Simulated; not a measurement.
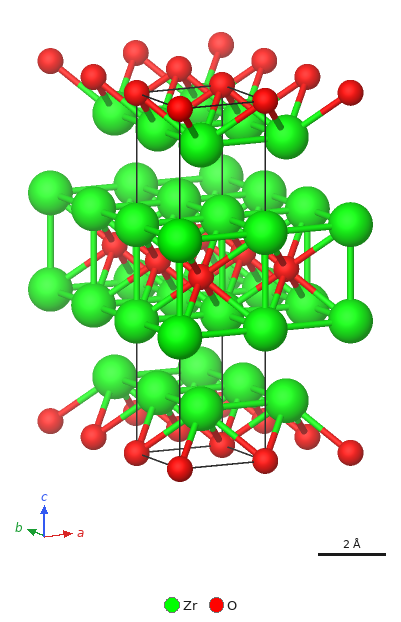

**Figure 1.** The input geometry (ball-and-stick view of the cell 2 times as large as that of the calculation, set on its symmetry axes, repeated 2 × 3 × 1, seen slightly off an axis). An atom can appear more than once, as a periodic image.

**Run report: Zr2O, single-point calculation**

The run: single-point calculation of Zr2O (I4/mmm, 3 atoms in the cell). Method and program: DFT, r2SCAN, plane waves, PAW, Ueff = 2 eV on Zr d, no spin polarisation.

The structure was built on a prototype by a generator; it need not be a known phase. Figures and captions count atoms from 1; the log counts them from 0 in places.

**Output**
```
basis.fft_grid_basis auto: the FFT boxes are laid along the combinations [[1, 0, 1], [0, 1, 1], [0, 0, 1]] of the cell's own vectors, 2.882, 2.882 and 5.889 Å long. The dense box has 24×24×45 points. Along the cell's own vectors, as sized, it would have 45×45×45, 3.52 times as many. Of the 16 symmetry operations that the crystal satisfies within crystal.symmetry.tolerance (time reversal apart; of a slab, those that keep its plane) the dense box along the cell's own vectors carries 16, and the one as laid loses 12 of those. basis.fft_grid_basis: typed keeps the cell's own vectors: state it where this run's energies or levels are differenced outside the engine with another run's, or held beside a run that keeps those vectors.
Zr: projections on atomic orbitals take those of the free atom [Ar 3d10] 4s2 4p6 4d2 5s2, of charge +0.00 (hamiltonian.pseudopotentials.projection_atoms); the dataset's partial waves leave at most 4.4e-6 of an orbital's norm unspanned inside its sphere
O: projections on atomic orbitals take those of the free atom [He] 2s2 2p4, of charge +0.00 (hamiltonian.pseudopotentials.projection_atoms); the dataset's partial waves leave at most 1.9e-8 of an orbital's norm unspanned inside its sphere
Engine: dft, aarch64-unknown-linux-gnu
Pseudopotentials: kind: paw
Pseudopotential: Zr, paw, valence charge 12, recommended cutoff 500 eV (meta_gga), Zr.paw
Pseudopotential: O, paw, valence charge 6, recommended cutoff 500 eV (meta_gga), O.paw
Functional definition: r2SCAN
  parameter k0 = 0.174
  parameter k1 = 0.065
  parameter a1 = 4.9479
  exchange = r2scan_x(k0 = k0, k1 = k1, a1 = a1)
  correlation = r2scan_c
davidson cushion auto → on  (block headroom 4 < Hubbard manifold empty extent 8; pin scf.eigensolver.cushion to override)
Crystal: 3 atoms, lattice volume = 45.894 Å³
Basis set: ecut = 500 eV, 1169 PW (Γ), FFT grids on a1+a3, a2+a3, a3, exchange–correlation on 96×96×180 points (64 copies of the dense FFT grid, shifted against one another)
Bands: 19, of which v1, the nominal top of the filled ones, is band 15 counted from 1 (14 counted from 0)
Symmetry: 16 space group operations
Space group: I4/mmm (ITA 139), of the structure as read, at distance tolerance 3.6e-5 Å
k-points: 834 of 10648
Non-local potential: Zr, projectors of the file, l = 0: 3, l = 1: 2, l = 2: 2, l = 3: 2
Non-local potential: O, projectors of the file, l = 0: 2, l = 1: 2, l = 2: 1
PAW form: soft (Blöchl's): semilocal exchange-correlation on the pseudo side does not see the compensation charge
PAW frozen core: Zr, regenerated for the run's functional (the file was generated under x = pbe(κ = 0.804, μ = 0.2195149727645171), c = pbe(β = 0.06672455060314922))
PAW frozen core: O, regenerated for the run's functional (the file was generated under x = pbe(κ = 0.804, μ = 0.2195149727645171), c = pbe(β = 0.06672455060314922))
PAW one-centre angular grid: Zr, 590 points (default); XC on 160 Gauss nodes
PAW one-centre angular grid: O, 302 points (default); XC on 160 Gauss nodes
Initial density: superposition of atomic densities (chi_scale 0.1, normalization cell, long waves of neutral atoms under a Hubbard term (reshape's long-wave potential 0.28 eV rms, cloud 2.41 Å wide))
Initial wavefunctions: pseudopotential atomic-orbital guess
Functional: x = r2scan, c = r2scan; τ floored in thin density (d = 2e-4 eV/Å³)
SCF iter   1: F=—  HF=-8965.748248 eV  |F-HF|=—  |Δ(HF+E_count)|=         —  Δρ=2.24e-1  dr2=4.69e1  dr2_τ=1.07e0  ethr=1.00e-1  ⟨swp⟩=3.7  Hψ=48642  notcnv=0
preconditioner: auto → Kerker (q_TF=auto, 2.542 Å⁻¹)  [metal: Δε(μ)=0.002 eV  Ē_g=6.476 eV  σ=0.100 eV  W_gap=0.01  n_scr=12 (ndim 8)  ℏωp=20.5 eV  f_vac=0.000  D(μ)=4.56/eV (n_scr^D=50)]
SCF iter   2: F=—  HF=-8960.653780 eV  |F-HF|=—  |Δ(HF+E_count)|=    5.09e0  Δρ=9.38e-2  dr2=5.87e0  dr2_τ=1.44e0  ethr=1.00e-1  ⟨swp⟩=3.2  Hψ=38899  notcnv=0
SCF iter   3: F=—  HF=-8960.284030 eV  |F-HF|=—  |Δ(HF+E_count)|=   3.70e-1  Δρ=3.82e-2  dr2=2.91e0  dr2_τ=2.73e-2  ethr=1.96e-2  ⟨swp⟩=2.1  Hψ=35148  notcnv=0  defer=1
SCF iter   4: F=—  HF=-8960.119199 eV  |F-HF|=—  |Δ(HF+E_count)|=   1.65e-1  Δρ=2.03e-2  dr2=8.32e-1  dr2_τ=1.89e-2  ethr=9.71e-3  ⟨swp⟩=3.0  Hψ=38788  notcnv=0  defer=5
SCF iter   5: F=—  HF=-8960.018381 eV  |F-HF|=—  |Δ(HF+E_count)|=   1.01e-1  Δρ=1.35e-2  dr2=2.01e-1  dr2_τ=4.03e-3  ethr=2.77e-3  ⟨swp⟩=3.0  Hψ=37891  notcnv=0  defer=2
iter 6 solved again at ethr=5.89e-6 eV; its pass at ethr=6.69e-4 eV (dr2=1.77e-3 eV) is discarded
SCF iter   6: F=—  HF=-8959.984338 eV  |F-HF|=—  |Δ(HF+E_count)|=   3.40e-2  Δρ=2.19e-3  dr2=1.90e-3  dr2_τ=2.98e-4  ethr=5.89e-6  ⟨swp⟩=3.5  Hψ=79416  notcnv=0
SCF iter   7: F=—  HF=-8959.985771 eV  |F-HF|=—  |Δ(HF+E_count)|=   1.43e-3  Δρ=1.84e-3  dr2=2.39e-3  dr2_τ=1.18e-4  ethr=5.89e-6  ⟨swp⟩=3.0  Hψ=38911  notcnv=0
SCF iter   8: F=—  HF=-8959.985310 eV  |F-HF|=—  |Δ(HF+E_count)|=   4.61e-4  Δρ=4.13e-4  dr2=1.79e-4  dr2_τ=4.96e-6  ethr=5.89e-6  ⟨swp⟩=2.6  Hψ=32646  notcnv=0
SCF iter   9: F=—  HF=-8959.985285 eV  |F-HF|=—  |Δ(HF+E_count)|=   2.53e-5  Δρ=5.78e-5  dr2=1.57e-6  dr2_τ=1.53e-7  ethr=5.95e-7  ⟨swp⟩=3.1  Hψ=37114  notcnv=0
SCF iter  10: F=—  HF=-8959.985285 eV  |F-HF|=—  |Δ(HF+E_count)|=   5.75e-7  Δρ=1.06e-5  dr2=3.45e-8  dr2_τ=9.33e-9  ethr=5.24e-9  ⟨swp⟩=3.6  Hψ=43854  notcnv=0  defer=1
SCF iter  11: F=—  HF=-8959.985285 eV  |F-HF|=—  |Δ(HF+E_count)|=   2.52e-8  Δρ=3.15e-6  dr2=4.02e-9  dr2_τ=1.25e-9  ethr=1.15e-10  ⟨swp⟩=3.6  Hψ=41237  notcnv=0
SCF iter  12: F=—  HF=-8959.985285 eV  |F-HF|=—  |Δ(HF+E_count)|=   1.06e-9  Δρ=1.10e-6  dr2=5.77e-10  dr2_τ=1.46e-10  ethr=1.34e-11  ⟨swp⟩=3.1  Hψ=37002  notcnv=0
SCF iter  13: F=—  HF=-8959.985285 eV  |F-HF|=—  |Δ(HF+E_count)|=  1.64e-11  Δρ=2.96e-7  dr2=4.25e-11  dr2_τ=2.12e-12  ethr=1.92e-12  ⟨swp⟩=2.7  Hψ=32804  notcnv=0
SCF iter  14: F=-8959.985285 eV  HF=-8959.985285 eV  |F-HF|=3.64e-12  |Δ(HF+E_count)|=    0.00e0  Δρ=7.13e-8  dr2=2.36e-12  dr2_τ=4.63e-13  ethr=1.00e-12  ⟨swp⟩=2.0  Hψ=32049  notcnv=0
SCF 1 converged in 14 iterations: F = -8959.985285 eV  dr2 = 2.36e-12
  Residual-converged pass: ⟨swp⟩=4.4  Hψ=57114  notcnv=0  max |occ|·‖R‖ = 1.0e-8 eV (tolerance 1.0e-8 eV)  dr2=2.69e-12  dr2_τ=5.71e-13  dr2_onsite=1.18e-13  max |Δocc| = 6.5e-8
  greatest PAW one-centre occupation: 0.989 electrons in one spin orbital (limit 2), on the Zr atom at site 1 (counted from 0), in its partial waves of l = 0
```

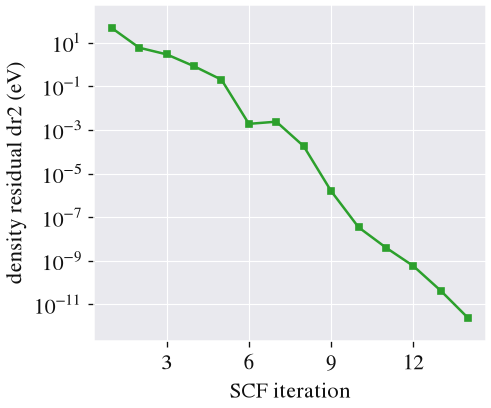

**Figure 2.** Convergence of the self-consistent field: density residual dr2 against the SCF iteration. The residual falls almost steadily, with no more than small rises.

```
SCF converged after 14 iterations
Free energy (F): -8959.985285 eV
Harris-Foulkes:  -8959.985285 eV  (|F-HF|=3.64e-12)
Internal energy: -8959.974344 eV  (E = F + TS)
E sigma→0 (E₀):  -8959.979815 eV
Entropy (-TS):   -0.010942 eV (-3.647 meV/atom)
Fermi energy:    15.980993 eV
--- Per-component energies (eV) ---
  E_band       = -136.966322
  E_kinetic    = 846.007209
  E_local      = -1366.158918  (includes V_loc(G=0)·N_el)
  E_nonlocal   = 208.542126
  E_hartree    = 436.312848
  E_xc         = -386.509862
  E_vxc        = -530.068785  (∫ρ·V_xc dr)
  E_hubbard    = -0.195390  (on-site DFT+U / exact-exchange correction)
  E_vhub       = -0.390780  (the Hubbard potential's part of the band-sum identity)
  E_paw        = -6102.216907  (= ΣΔE_a)
  E_vpaw       = -199.167250  (= ΣTr[D̂ρ^β])
  E_aug_tail   = 0.000983  (compensation charges beyond the density's cutoff)
  E_vtau       = 31.643413  (kinetic-family band-sum trace: ∫τ·v_τ [+ j·A + Jᵃ·Aᵃ] dr)
  E_ewald      = -2595.395008
  E_core_change = -0.361424  (= ΣΔE_core)
  E_smearing   = -0.010942  (= −TS)
  E_closure    = 0.000000  (closes the sum)
  Σ components = -8959.985285   (vs F -8959.985285, Δ=0.00e0)
DFT+U double counting: amf (around mean field; hamiltonian.hubbard.double_counting)
--- Forces (eV/Å), atoms counted from 1 ---
  atom   1  Zr    -0.00000000    -0.00000000    -0.42081721
  atom   2  Zr    -0.00000000    -0.00000000     0.42081721
  atom   3  O     -0.00000000     0.00000000     0.00000000
  max |Σ_I F_I| component: 1.11e-16 eV/Å
--- Stress (GPa, compression-positive) ---
        1.270172      -0.000000       0.000000
        0.000000       1.270172       0.000000
        0.000000       0.000000       0.454559
  P = ⅓ Tr σ = 0.9983 GPa (9.983 kbar)
--- Band table (eV; the first three rows and the last of 834) ---
  k-point 0: bands = ["-34.4607", "-34.3217", "-12.4706", "-11.2603", "-11.0921", "-11.0921", "-11.0593", "-11.0593", "-4.8245", "9.1801", "11.4889", "11.4889", "12.4800", "13.7126", "14.0556", "15.1233", "16.0583", "19.8442", "19.8442"]
  k-point 1: bands = ["-34.4531", "-34.3154", "-12.4537", "-11.2655", "-11.1190", "-11.1121", "-11.0995", "-11.0849", "-4.8028", "9.2445", "11.3069", "11.3953", "12.7100", "13.8122", "14.2202", "15.2059", "16.0541", "19.7256", "19.9006"]
  k-point 2: bands = ["-34.4307", "-34.2969", "-12.4051", "-11.2920", "-11.2123", "-11.1968", "-11.1591", "-11.1579", "-4.7445", "9.4201", "10.9982", "11.1594", "13.1371", "14.1051", "14.6689", "15.4359", "16.0688", "19.4033", "19.9965"]
  k-point 833: bands = ["-34.3931", "-34.3875", "-12.0199", "-11.7719", "-11.1521", "-11.1521", "-10.9983", "-10.9983", "-4.7607", "8.9023", "11.4541", "11.4541", "13.2722", "13.3060", "14.2835", "14.5774", "18.3207", "18.9500", "19.7985"]
Occupation matrices written to [file]
```

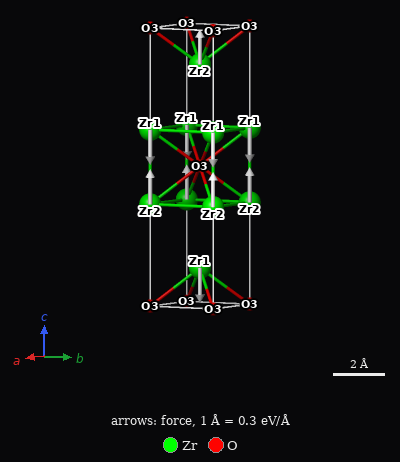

**Figure 3.** Forces on the atoms as white arrows (ball-and-stick view of the cell 2 times as large as that of the calculation, set on its symmetry axes, seen at an oblique angle; atoms are numbered from 1 in the order of the input). The largest act on Zr1, Zr2 (0.42 eV/Å). The geometry is not a stationary point of this energy.

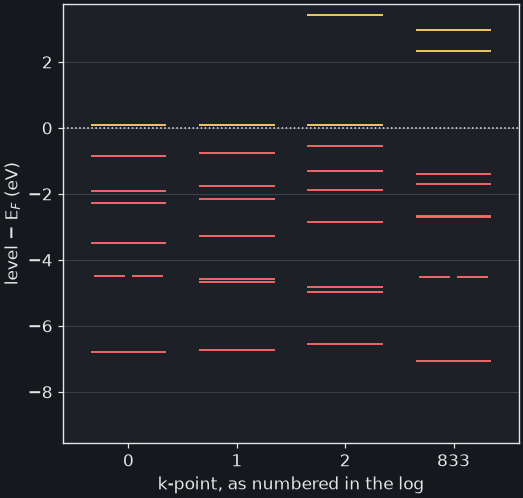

**Figure 4.** Kohn–Sham levels near the Fermi level (dotted) at the few k-points that the log prints; levels within 0.02 eV of each other stand side by side. The system is metallic on the full mesh.

This output came from the following input.

**Input file**
```yaml
crystal:
  lattice:
    - [-1.4411070004, 1.4411070004, 5.5246565337]
    - [1.4411070004, -1.4411070004, 5.5246565337]
    - [1.4411070004, 1.4411070004, -5.5246565337]
  atoms:
    - { symbol: Zr, position: [0.6338823457, 0.6338823457, 0.0] }
    - { symbol: Zr, position: [0.3661176543, 0.3661176543, 0.0] }
    - { symbol: O, position: [0.0, 0.0, 0.0] }
basis:
  ecutwfc: 500
  precision: f64
kpoints:
  mp_grid: { grid: [22, 22, 22] }
hamiltonian:
  xc: r2scan
  hubbard: { sites: [{ species: Zr, l: d, u_eff: 2.0 }], double_counting: amf }
scf:
  occupations: { method: gaussian, width: 0.1 }
  convergence: { dr2_threshold: 1.0e-11 }
  eigensolver: { kind: davidson }
output:
  forces: true
  eigenvalues: true
  stress: true
```

Run as:
```bash
dft run input.yaml --threads 1 --pin off --max-ram 3072MiB --backend cpu --events-out ev --progress --plain --runs-dir out
```

**Results in brief**

| quantity | value |
| --- | --- |
| outcome | converged |
| space group (tolerance 0.01 Å) | I4/mmm (139) |
| electrons treated | 30 |
| free energy | −8959.9853 eV |
| Fermi energy | 15.981 eV |
| gap on the k-point mesh | none (metallic) |
| pressure | 1.00 GPa |
| largest force (length of the vector) | 0.421 eV/Å |
| hardware | 1 thread of Arm Neoverse V2, 24 GiB of memory available, shared host |
| wall time | 2.9 min |
| peak memory | 1.7 GiB |

Settings chosen away from the usual ones: hamiltonian.hubbard set to {"sites": [{"species": "Zr", "l": "d", "u_eff": 2.0}], "double_counting": "amf"}; scf.convergence.dr2_threshold set to 1e-11; scf.eigensolver.kind set to davidson; basis.precision set to f64.
